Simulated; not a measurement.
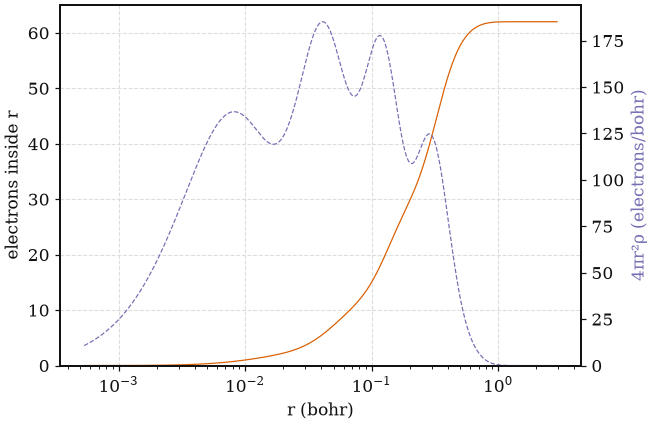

The Pu³²⁺ ion in the configuration [Kr] 4d10 4f14 5s2. Level of theory: scalar-relativistic Kohn-Sham, r2SCAN, spin-unpolarised, spherical densities, finite nucleus. Computed with the in-house radial solver.

```
Z 94
configuration [Kr] 4d10 4f14 5s2 5p0 6s0
relativity scalar-relativistic
functional r2scan,r2scan
spin unpolarised
nucleus finite rms 5.8948 fm
c 137.035999084
```

The plot shows the number of electrons inside radius r (solid) and the radial density 4πr²ρ (dashed).

> Describe it and give its main numbers.

The count levels off at 62 electrons. Half of them lie within 0.212 bohr, 90 % within 0.458 bohr and 99 % within 0.722 bohr. The radial density has minima at 0.0168, 0.0732 and 0.207 bohr, where the count stands at 1.8, 10.9 and 30.5; these part the shells that the density resolves.

The run behind this took 0.11 s on one thread (processor not recorded).
